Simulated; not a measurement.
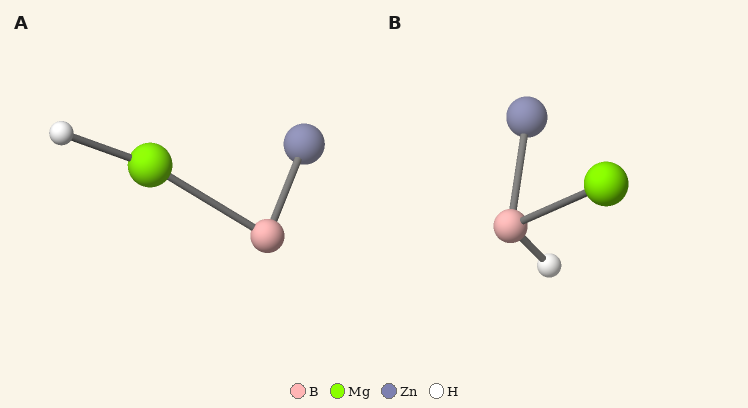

2 stationary structures of one formula. Geometries: PBE0-D4/def2-TZVP. Electronic energies: RHF-CCSD(T) (frozen core) with 3s3p of Cu, Zn/def2-TZVPP, without zero-point energy. No frequency run is at hand to confirm each as a minimum.

**Which is lowest in energy, and by how much?**

B is lowest (C1); A lies 1.434 eV above it (Cs).

Of two timed runs behind this (inputs of 4 atoms), the shorter took 41 s of wall time and the longer 45 s, on 2 threads of Arm Neoverse N1. The hosts were shared, so the times are rough. The program was a development build.
